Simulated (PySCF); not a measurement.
```xyz
23

C    -1.2780   -2.3512   -0.4144
O    -0.5639   -1.1661   -0.6225
Si   -0.7927    0.3382   -0.0223
C    -0.9892    0.3676    1.8773
C    -2.3613    1.1441   -0.7684
Si    1.1389    1.3290   -0.8276
C     2.5910    0.0190   -0.6806
F     3.6967    0.4502   -1.3876
C     2.9041   -0.1360    0.7430
O     2.1568   -0.6158    1.5610
H    -1.3048   -2.6040    0.6469
H    -2.3015   -2.2585   -0.7851
H    -0.7714   -3.1486   -0.9596
H    -1.8934   -0.1444    2.2018
H    -1.0388    1.3836    2.2581
H    -0.1422   -0.1201    2.3522
H    -3.2704    0.6750   -0.3996
H    -2.4215    2.1994   -0.5219
H    -2.3703    1.0622   -1.8519
H     1.6080    2.4887   -0.0548
H     1.2618    1.7340   -2.2353
H     2.2577   -0.9158   -1.1342
H     3.8794    0.2965    1.0354
```

Geometry: GFN2-xTB.

The calculation used PBE0/pcSseg-1, SCF density, gas phase, non-relativistic in PySCF.

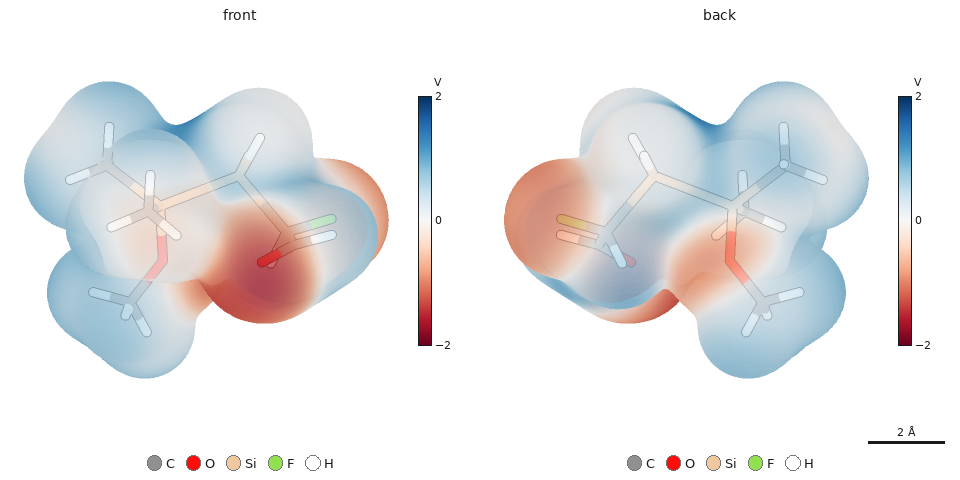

C₅H₁₃FO₂Si₂. The electrostatic potential painted on the density surface at 0.002 e/bohr³, seen from the front and from behind; red is negative and blue positive.

### Which sites attract a positive test charge, and which a negative one?

A positive charge is drawn to the negative regions and a negative charge to the positive ones. The most negative region (about −1.5 V) lies over O10, the most positive (about +1.3 V) over Si3 and Si6. O10 is a likely acceptor of a hydrogen bond.

Timing: the PBE0/pcSseg-1 NMR shielding run behind this (23 atoms in its input) took 2.4 min of wall time on one thread of Arm Neoverse N1, with a peak memory of 1.2 GiB. The host was shared with other jobs, which can slow a run.
